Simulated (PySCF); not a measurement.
# C₅H₆F₂: core binding energies at several levels of theory, part 3 of 4

PySCF 2.14.0. Atoms count from 0. Earlier steps stand in the parts before.

**6. Core-electron binding energies: HF, X2C**

Job settings and geometry (Å):

```
{"job": {"kind": "xps", "xc": "HF"}, "charge": 0, "multiplicity": 1}
C      1.427481     1.676656     0.381471
C      0.765542     0.521804     0.455527
C     -0.173661     0.045719    -0.573179
F     -0.329543     0.894846    -1.617914
C     -0.295132    -1.420031    -0.916236
C     -1.407298    -0.732372    -0.202279
F     -2.532175    -0.468248    -0.896027
H      2.113618     1.985483     1.172679
H      1.297854     2.342756    -0.474700
H      0.897375    -0.145671     1.314151
H     -0.476871    -1.612867    -1.976833
H      0.325249    -2.151683    -0.393145
H     -1.602923    -0.945788     0.854504
```

With the program's defaults for keys left out, this is: delta-SCF UKS HF, pcX-2 on the ionised atom, pcseg-1 elsewhere, spin-free X2C.

Standard output:

```text
ground state, core basis on atom 0 (C), 159 functions
  cycle   1  E = -391.63229628  |g| = 7.53e-01
  cycle   2  E = -391.73874252  |g| = 4.61e-01
  cycle   3  E = -391.77889355  |g| = 8.11e-02
  cycle   4  E = -391.78103024  |g| = 1.93e-02
  cycle   5  E = -391.78114620  |g| = 4.61e-03
  cycle   6  E = -391.78115587  |g| = 1.57e-03
  cycle   7  E = -391.78115708  |g| = 5.01e-04
  cycle   8  E = -391.78115720  |g| = 1.78e-04
  E(ground) = -391.78115720 Eh
hole in C 1s of atom 0
  cycle   1  E = -380.53550487  |g| = 1.49e+00
  cycle   2  E = -380.86128164  |g| = 8.57e-01
  cycle   3  E = -381.10304026  |g| = 1.21e-01
  cycle   4  E = -381.11068334  |g| = 3.94e-02
  cycle   5  E = -381.11194142  |g| = 2.21e-02
  cycle   6  E = -381.11305957  |g| = 1.47e-02
  cycle   7  E = -381.11372524  |g| = 1.06e-02
  cycle   8  E = -381.11428886  |g| = 7.52e-03
  cycle   9  E = -381.11469378  |g| = 3.45e-03
  cycle  10  E = -381.11476953  |g| = 1.35e-03
  cycle  11  E = -381.11477699  |g| = 5.47e-04
  cycle  12  E = -381.11477770  |g| = 2.38e-04
  E(ion) = -381.11477770 Eh   <S^2> = 0.8859   hole on atom = 1.000   binding energy = 290.247 eV
ground state, core basis on atom 1 (C), 159 functions
  cycle   1  E = -391.78311955  |g| = 2.73e-02
  cycle   2  E = -391.78319648  |g| = 5.80e-03
  cycle   3  E = -391.78320324  |g| = 3.47e-03
  cycle   4  E = -391.78320596  |g| = 4.02e-04
  E(ground) = -391.78320596 Eh
hole in C 1s of atom 1
  cycle   1  E = -380.52276067  |g| = 1.50e+00
  cycle   2  E = -380.82743469  |g| = 8.78e-01
  cycle   3  E = -381.08108626  |g| = 1.36e-01
  cycle   4  E = -381.08991950  |g| = 4.14e-02
  cycle   5  E = -381.09125308  |g| = 2.31e-02
  cycle   6  E = -381.09254549  |g| = 1.77e-02
  cycle   7  E = -381.09370125  |g| = 1.43e-02
  cycle   8  E = -381.09502955  |g| = 1.14e-02
  cycle   9  E = -381.09623064  |g| = 5.71e-03
  cycle  10  E = -381.09647611  |g| = 1.94e-03
  cycle  11  E = -381.09648169  |g| = 7.95e-04
  cycle  12  E = -381.09648411  |g| = 3.62e-04
  E(ion) = -381.09648411 Eh   <S^2> = 0.9968   hole on atom = 1.000   binding energy = 290.801 eV
ground state, core basis on atom 2 (C), 159 functions
  cycle   1  E = -391.79092206  |g| = 3.81e-02
  cycle   2  E = -391.79114803  |g| = 8.68e-03
  cycle   3  E = -391.79116506  |g| = 4.38e-03
  cycle   4  E = -391.79116930  |g| = 8.46e-04
  cycle   5  E = -391.79116959  |g| = 3.27e-04
  E(ground) = -391.79116959 Eh
hole in C 1s of atom 2
  cycle   1  E = -380.44901273  |g| = 1.51e+00
  cycle   2  E = -380.72904095  |g| = 9.25e-01
  cycle   3  E = -380.99843878  |g| = 1.66e-01
  cycle   4  E = -381.00908163  |g| = 4.99e-02
  cycle   5  E = -381.01032743  |g| = 2.01e-02
  cycle   6  E = -381.01095436  |g| = 1.27e-02
  cycle   7  E = -381.01139517  |g| = 6.74e-03
  cycle   8  E = -381.01154221  |g| = 3.34e-03
  cycle   9  E = -381.01157616  |g| = 2.30e-03
  cycle  10  E = -381.01159512  |g| = 2.02e-03
  cycle  11  E = -381.01161732  |g| = 1.89e-03
  cycle  12  E = -381.01164342  |g| = 1.81e-03
  cycle  13  E = -381.01169181  |g| = 1.68e-03
  cycle  14  E = -381.01177873  |g| = 1.33e-03
  cycle  15  E = -381.01185882  |g| = 8.07e-04
  cycle  16  E = -381.01185601  |g| = 5.22e-04
  cycle  17  E = -381.01186197  |g| = 1.69e-04
  E(ion) = -381.01186197 Eh   <S^2> = 0.8505   hole on atom = 1.000   binding energy = 293.320 eV
ground state, core basis on atom 3 (F), 159 functions
  cycle   1  E = -391.83525213  |g| = 4.12e-02
  cycle   2  E = -391.83537694  |g| = 1.17e-02
  cycle   3  E = -391.83539626  |g| = 5.96e-03
  cycle   4  E = -391.83540214  |g| = 7.24e-04
  cycle   5  E = -391.83540241  |g| = 2.55e-04
  E(ground) = -391.83540241 Eh
hole in F 1s of atom 3
  cycle   1  E = -365.51318828  |g| = 2.56e+00
  cycle   2  E = -366.18160872  |g| = 1.17e+00
  cycle   3  E = -366.40634568  |g| = 8.57e-02
  cycle   4  E = -366.40831987  |g| = 2.04e-02
  cycle   5  E = -366.40855811  |g| = 1.13e-02
  cycle   6  E = -366.40863829  |g| = 3.53e-03
  cycle   7  E = -366.40864835  |g| = 1.20e-03
  cycle   8  E = -366.40864959  |g| = 4.57e-04
  E(ion) = -366.40864959 Eh   <S^2> = 0.7614   hole on atom = 1.000   binding energy = 691.897 eV
ground state, core basis on atom 4 (C), 159 functions
  cycle   1  E = -391.78304100  |g| = 5.95e-02
  cycle   2  E = -391.78340200  |g| = 3.43e-02
  cycle   3  E = -391.78358041  |g| = 3.53e-03
  cycle   4  E = -391.78358344  |g| = 8.81e-04
  cycle   5  E = -391.78358367  |g| = 3.14e-04
  E(ground) = -391.78358367 Eh
hole in C 1s of atom 4
  cycle   1  E = -380.52550886  |g| = 1.50e+00
  cycle   2  E = -380.86561916  |g| = 8.11e-01
  cycle   3  E = -381.07966606  |g| = 1.20e-01
  cycle   4  E = -381.08564302  |g| = 3.27e-02
  cycle   5  E = -381.08633122  |g| = 1.76e-02
  cycle   6  E = -381.08682769  |g| = 1.00e-02
  cycle   7  E = -381.08707193  |g| = 4.57e-03
  cycle   8  E = -381.08712821  |g| = 2.10e-03
  cycle   9  E = -381.08714359  |g| = 1.53e-03
  cycle  10  E = -381.08715086  |g| = 1.37e-03
  cycle  11  E = -381.08716059  |g| = 1.30e-03
  cycle  12  E = -381.08717985  |g| = 1.21e-03
  cycle  13  E = -381.08722404  |g| = 9.58e-04
  cycle  14  E = -381.08726516  |g| = 5.80e-04
  cycle  15  E = -381.08727186  |g| = 2.53e-04
  E(ion) = -381.08727186 Eh   <S^2> = 0.8142   hole on atom = 1.000   binding energy = 291.061 eV
ground state, core basis on atom 5 (C), 159 functions
  cycle   1  E = -391.78858041  |g| = 3.49e-02
  cycle   2  E = -391.78875591  |g| = 6.78e-03
  cycle   3  E = -391.78876707  |g| = 3.11e-03
  cycle   4  E = -391.78876928  |g| = 5.36e-04
  cycle   5  E = -391.78876944  |g| = 2.24e-04
  E(ground) = -391.78876944 Eh
hole in C 1s of atom 5
  cycle   1  E = -380.45123315  |g| = 1.50e+00
  cycle   2  E = -380.76510108  |g| = 8.72e-01
  cycle   3  E = -381.00127097  |g| = 1.52e-01
  cycle   4  E = -381.01008727  |g| = 4.69e-02
  cycle   5  E = -381.01122976  |g| = 2.00e-02
  cycle   6  E = -381.01187272  |g| = 1.24e-02
  cycle   7  E = -381.01225691  |g| = 6.82e-03
  cycle   8  E = -381.01238106  |g| = 3.28e-03
  cycle   9  E = -381.01241356  |g| = 1.93e-03
  cycle  10  E = -381.01242503  |g| = 1.51e-03
  cycle  11  E = -381.01243672  |g| = 1.35e-03
  cycle  12  E = -381.01244846  |g| = 1.27e-03
  cycle  13  E = -381.01246545  |g| = 1.18e-03
  cycle  14  E = -381.01249431  |g| = 1.02e-03
  cycle  15  E = -381.01253881  |g| = 6.42e-04
  cycle  16  E = -381.01254825  |g| = 3.47e-04
  E(ion) = -381.01254825 Eh   <S^2> = 0.8238   hole on atom = 1.000   binding energy = 293.236 eV
ground state, core basis on atom 6 (F), 159 functions
  cycle   1  E = -391.83575992  |g| = 4.03e-02
  cycle   2  E = -391.83587560  |g| = 9.96e-03
  cycle   3  E = -391.83588970  |g| = 5.35e-03
  cycle   4  E = -391.83589418  |g| = 7.03e-04
  cycle   5  E = -391.83589444  |g| = 2.60e-04
  E(ground) = -391.83589444 Eh
hole in F 1s of atom 6
  cycle   1  E = -365.51342192  |g| = 2.56e+00
  cycle   2  E = -366.18102609  |g| = 1.17e+00
  cycle   3  E = -366.40510482  |g| = 8.68e-02
  cycle   4  E = -366.40726808  |g| = 2.10e-02
  cycle   5  E = -366.40754524  |g| = 1.19e-02
  cycle   6  E = -366.40763871  |g| = 3.71e-03
  cycle   7  E = -366.40765077  |g| = 1.32e-03
  cycle   8  E = -366.40765250  |g| = 5.55e-04
  cycle   9  E = -366.40765316  |g| = 3.36e-04
  E(ion) = -366.40765316 Eh   <S^2> = 0.7616   hole on atom = 1.000   binding energy = 691.938 eV
```

Run time: 28 s. Hardware: 1 thread of Intel Xeon 6975P-C, shared host; peak memory 0.58 GiB.

Binding energies by hole, beside the orbital energy of the ground state; the difference holds orbital relaxation and, for a density functional, its self-interaction error:

```tsv
hole	stands for	environment	ΔSCF (eV)	−ε (eV)	⟨S²⟩
C1s on C0	C0	terminal =CH2 carbon	290.25 (doubtful)	306.0	0.886
C1s on C1	C1	alkene CH	290.80 (doubtful)	306.4	0.997
C1s on C2	C2	three-membered-ring carbon bearing a halogen	293.32 (doubtful)	308.6	0.851
F1s on F3	F3	fluorine on an sp3 carbon	691.90	716.3	0.761
C1s on C4	C4	three-membered-ring carbon	291.06	306.3	0.814
C1s on C5	C5	three-membered-ring carbon bearing a halogen	293.24	308.5	0.824
F1s on F6	F6	fluorine on an sp3 carbon	691.94	716.3	0.762
```

Doubtful: the ion did not converge, its hole moved, or its ⟨S²⟩ is well above 0.75.

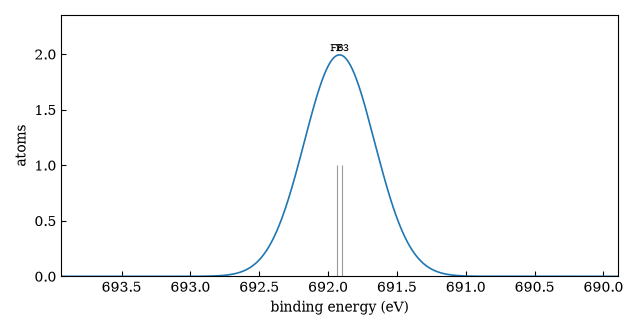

The F1s photoelectron lines, weighted by the number of atoms. Lines are broadened to a width of 0.60 eV (Gaussian).

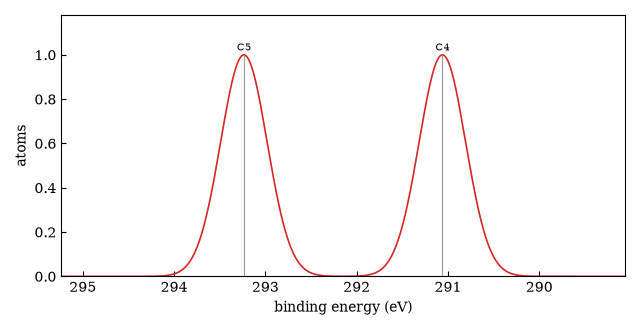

The C1s photoelectron lines, weighted by the number of atoms. Only 2 of the 5 C atoms are covered by sound results. Lines are broadened to a width of 0.60 eV (Gaussian).

**7. Core holes by ΔSCF: SCAN, X2C**

Settings changed since step 6:

```diff
@@ -1,2 +1,2 @@
-{"job": {"kind": "xps", "xc": "HF"}, "charge": 0, "multiplicity": 1}
+{"job": {"kind": "xps", "basis": "pcX-1"}, "charge": 0, "multiplicity": 1}
 C      1.427481     1.676656     0.381471
```

Level: delta-SCF UKS SCAN, pcX-1 on the ionised atom, pcseg-1 elsewhere, spin-free X2C.

Standard output:

```text
ground state, core basis on atom 0 (C), 138 functions
  cycle   1  E = -393.69619503  |g| = 6.20e-01
  cycle   2  E = -393.60177445  |g| = 9.64e-01
  cycle   3  E = -393.76449408  |g| = 1.69e-01
  cycle   4  E = -393.77090657  |g| = 4.66e-02
  cycle   5  E = -393.77134065  |g| = 2.50e-02
  cycle   6  E = -393.77149448  |g| = 3.53e-03
  cycle   7  E = -393.77149555  |g| = 1.65e-03
  cycle   8  E = -393.77149599  |g| = 3.24e-04
  E(ground) = -393.77538315 Eh
hole in C 1s of atom 0
  cycle   1  E = -382.52495585  |g| = 1.50e+00
  cycle   2  E = -381.35658171  |g| = 1.97e+00
  cycle   3  E = -382.94042632  |g| = 5.59e-01
  cycle   4  E = -383.05575297  |g| = 3.11e-01
  cycle   5  E = -383.09825874  |g| = 1.00e-01
  cycle   6  E = -383.10217850  |g| = 3.72e-02
  cycle   7  E = -383.10286103  |g| = 9.38e-03
  cycle   8  E = -383.10290166  |g| = 5.40e-03
  cycle   9  E = -383.10292296  |g| = 1.98e-03
  cycle  10  E = -383.10292832  |g| = 1.32e-03
  cycle  11  E = -383.10293023  |g| = 6.35e-04
  cycle  12  E = -383.10293093  |g| = 2.95e-04
  E(ion) = -383.10686120 Eh   <S^2> = 0.7846   hole on atom = 1.000   binding energy = 290.305 eV
ground state, core basis on atom 1 (C), 138 functions
  cycle   1  E = -393.77166006  |g| = 5.95e-02
  cycle   2  E = -393.76835648  |g| = 1.24e-01
  cycle   3  E = -393.77250960  |g| = 9.42e-03
  cycle   4  E = -393.77252591  |g| = 6.03e-03
  cycle   5  E = -393.77253284  |g| = 1.44e-03
  cycle   6  E = -393.77253277  |g| = 3.91e-04
  E(ground) = -393.77670109 Eh
hole in C 1s of atom 1
  cycle   1  E = -382.50786898  |g| = 1.51e+00
  cycle   2  E = -381.58115639  |g| = 1.97e+00
  cycle   3  E = -382.98212407  |g| = 4.81e-01
  cycle   4  E = -383.04796151  |g| = 2.93e-01
  cycle   5  E = -383.07400129  |g| = 8.42e-02
  cycle   6  E = -383.07653790  |g| = 2.93e-02
  cycle   7  E = -383.07697603  |g| = 1.16e-02
  cycle   8  E = -383.07707898  |g| = 6.59e-03
  cycle   9  E = -383.07717328  |g| = 4.37e-03
  cycle  10  E = -383.07722583  |g| = 3.38e-03
  cycle  11  E = -383.07725509  |g| = 2.11e-03
  cycle  12  E = -383.07726011  |g| = 1.04e-03
  cycle  13  E = -383.07726355  |g| = 6.33e-04
  cycle  14  E = -383.07726340  |g| = 8.78e-05
  E(ion) = -383.08099618 Eh   <S^2> = 0.8160   hole on atom = 1.000   binding energy = 291.045 eV
ground state, core basis on atom 2 (C), 138 functions
  cycle   1  E = -393.77154766  |g| = 4.50e-02
  cycle   2  E = -393.77080414  |g| = 6.90e-02
  cycle   3  E = -393.77193618  |g| = 1.16e-02
  cycle   4  E = -393.77196381  |g| = 6.74e-03
  cycle   5  E = -393.77197349  |g| = 1.68e-03
  cycle   6  E = -393.77197425  |g| = 3.98e-04
  E(ground) = -393.77543328 Eh
hole in C 1s of atom 2
  cycle   1  E = -382.42688785  |g| = 1.52e+00
  cycle   2  E = -380.53142177  |g| = 2.45e+00
  cycle   3  E = -382.84845227  |g| = 5.67e-01
  cycle   4  E = -382.94240550  |g| = 3.45e-01
  cycle   5  E = -382.98596287  |g| = 1.12e-01
  cycle   6  E = -382.99012407  |g| = 5.26e-02
  cycle   7  E = -382.99146973  |g| = 1.50e-02
  cycle   8  E = -382.99156305  |g| = 7.09e-03
  cycle   9  E = -382.99159852  |g| = 2.62e-03
  cycle  10  E = -382.99160296  |g| = 1.49e-03
  cycle  11  E = -382.99160390  |g| = 5.45e-04
  cycle  12  E = -382.99160525  |g| = 3.70e-04
  E(ion) = -382.99562222 Eh   <S^2> = 0.7761   hole on atom = 1.000   binding energy = 293.334 eV
ground state, core basis on atom 3 (F), 138 functions
  cycle   1  E = -393.76896291  |g| = 4.10e-02
  cycle   2  E = -393.76870973  |g| = 4.56e-02
  cycle   3  E = -393.76911198  |g| = 1.54e-02
  cycle   4  E = -393.76914261  |g| = 8.08e-03
  cycle   5  E = -393.76915808  |g| = 1.14e-03
  cycle   6  E = -393.76915768  |g| = 3.73e-04
  E(ground) = -393.77484522 Eh
hole in F 1s of atom 3
  cycle   1  E = -367.41857479  |g| = 2.57e+00
  cycle   2  E = -367.02303456  |g| = 2.26e+00
  cycle   3  E = -368.14949326  |g| = 5.72e-01
  cycle   4  E = -368.24056049  |g| = 3.50e-01
  cycle   5  E = -368.29225511  |g| = 1.06e-01
  cycle   6  E = -368.29666954  |g| = 5.17e-02
  cycle   7  E = -368.29805913  |g| = 7.24e-03
  cycle   8  E = -368.29808295  |g| = 3.80e-03
  cycle   9  E = -368.29809015  |g| = 1.34e-03
  cycle  10  E = -368.29809229  |g| = 5.14e-04
  cycle  11  E = -368.29809120  |g| = 1.97e-04
  E(ion) = -368.30922679 Eh   <S^2> = 0.7566   hole on atom = 1.000   binding energy = 692.955 eV
ground state, core basis on atom 4 (C), 138 functions
  cycle   1  E = -393.77172547  |g| = 3.80e-02
  cycle   2  E = -393.77146212  |g| = 5.04e-02
  cycle   3  E = -393.77198024  |g| = 5.08e-03
  cycle   4  E = -393.77198145  |g| = 3.52e-03
  cycle   5  E = -393.77198397  |g| = 6.49e-04
  cycle   6  E = -393.77198339  |g| = 1.99e-04
  E(ground) = -393.77621910 Eh
hole in C 1s of atom 4
  cycle   1  E = -382.50589634  |g| = 1.51e+00
  cycle   2  E = -381.52088146  |g| = 2.01e+00
  cycle   3  E = -382.96265316  |g| = 5.12e-01
  cycle   4  E = -383.01112086  |g| = 3.86e-01
  cycle   5  E = -383.06892117  |g| = 8.74e-02
  cycle   6  E = -383.07199505  |g| = 3.97e-02
  cycle   7  E = -383.07273331  |g| = 1.02e-02
  cycle   8  E = -383.07277955  |g| = 4.43e-03
  cycle   9  E = -383.07279513  |g| = 1.40e-03
  cycle  10  E = -383.07279721  |g| = 9.94e-04
  cycle  11  E = -383.07280000  |g| = 6.37e-04
  cycle  12  E = -383.07280100  |g| = 4.78e-04
  E(ion) = -383.07629984 Eh   <S^2> = 0.7698   hole on atom = 1.000   binding energy = 291.160 eV
ground state, core basis on atom 5 (C), 138 functions
  cycle   1  E = -393.77113586  |g| = 4.62e-02
  cycle   2  E = -393.77065056  |g| = 6.30e-02
  cycle   3  E = -393.77158392  |g| = 4.17e-03
  cycle   4  E = -393.77158626  |g| = 3.11e-03
  cycle   5  E = -393.77158742  |g| = 1.02e-03
  cycle   6  E = -393.77158944  |g| = 2.93e-04
  E(ground) = -393.77535439 Eh
hole in C 1s of atom 5
  cycle   1  E = -382.43193942  |g| = 1.51e+00
  cycle   2  E = -379.06478554  |g| = 2.72e+00
  cycle   3  E = -381.89578876  |g| = 1.56e+00
  cycle   4  E = -382.93028770  |g| = 4.16e-01
  cycle   5  E = -382.97009861  |g| = 2.74e-01
  cycle   6  E = -382.99383781  |g| = 6.40e-02
  cycle   7  E = -382.99535627  |g| = 2.18e-02
  cycle   8  E = -382.99551734  |g| = 1.06e-02
  cycle   9  E = -382.99557719  |g| = 4.06e-03
  cycle  10  E = -382.99558557  |g| = 2.84e-03
  cycle  11  E = -382.99559214  |g| = 1.34e-03
  cycle  12  E = -382.99559324  |g| = 6.36e-04
  cycle  13  E = -382.99559375  |g| = 4.30e-04
  E(ion) = -382.99918532 Eh   <S^2> = 0.7727   hole on atom = 1.000   binding energy = 293.234 eV
ground state, core basis on atom 6 (F), 138 functions
  cycle   1  E = -393.76796443  |g| = 4.41e-02
  cycle   2  E = -393.76767706  |g| = 4.76e-02
  cycle   3  E = -393.76819817  |g| = 1.32e-02
  cycle   4  E = -393.76822164  |g| = 7.77e-03
  cycle   5  E = -393.76823488  |g| = 1.31e-03
  cycle   6  E = -393.76823512  |g| = 3.30e-04
  E(ground) = -393.77416891 Eh
hole in F 1s of atom 6
  cycle   1  E = -367.42143589  |g| = 2.57e+00
  cycle   2  E = -365.93824709  |g| = 2.55e+00
  cycle   3  E = -367.00182457  |g| = 1.44e+00
  cycle   4  E = -368.23142217  |g| = 3.88e-01
  cycle   5  E = -368.24482561  |g| = 3.09e-01
  cycle   6  E = -368.29030107  |g| = 1.18e-01
  cycle   7  E = -368.29681963  |g| = 2.56e-02
  cycle   8  E = -368.29711212  |g| = 6.03e-03
  cycle   9  E = -368.29712327  |g| = 3.15e-03
  cycle  10  E = -368.29712839  |g| = 1.33e-03
  cycle  11  E = -368.29712796  |g| = 3.64e-04
  E(ion) = -368.30787696 Eh   <S^2> = 0.7566   hole on atom = 1.000   binding energy = 692.973 eV
```

Wall time 31 s (1 thread of Intel Xeon 6975P-C, shared host); peak memory 0.58 GiB.

The holes in one table. −ε is the ground-state orbital energy:

```tsv
hole	stands for	environment	ΔSCF (eV)	−ε (eV)	⟨S²⟩
C1s on C0	C0	terminal =CH2 carbon	290.31	273.7	0.785
C1s on C1	C1	alkene CH	291.04	274.2	0.816
C1s on C2	C2	three-membered-ring carbon bearing a halogen	293.33	276.3	0.776
F1s on F3	F3	fluorine on an sp3 carbon	692.95	666.5	0.757
C1s on C4	C4	three-membered-ring carbon	291.16	274.2	0.770
C1s on C5	C5	three-membered-ring carbon bearing a halogen	293.23	276.2	0.773
F1s on F6	F6	fluorine on an sp3 carbon	692.97	666.4	0.757
```

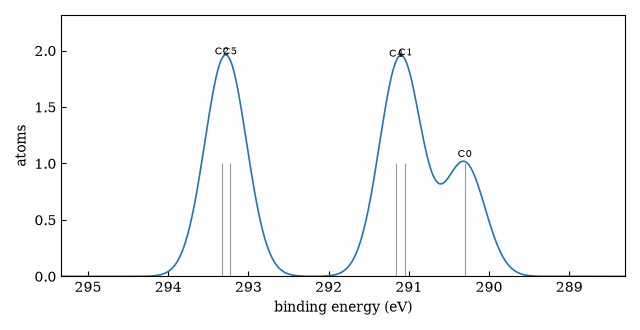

The C1s photoelectron lines, weighted by the number of atoms. Lines are broadened to a width of 0.60 eV (Gaussian).

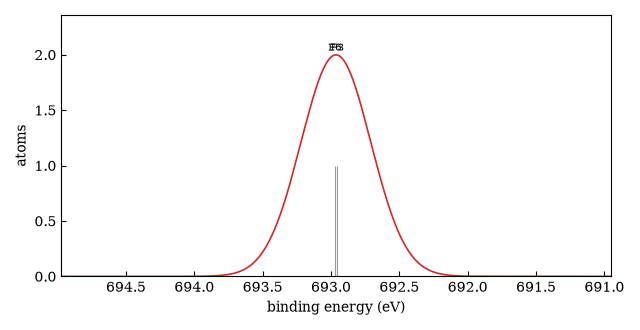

The F1s photoelectron lines, weighted by the number of atoms. Lines are broadened to a width of 0.60 eV (Gaussian).

(Continued in part 4 of 4.)
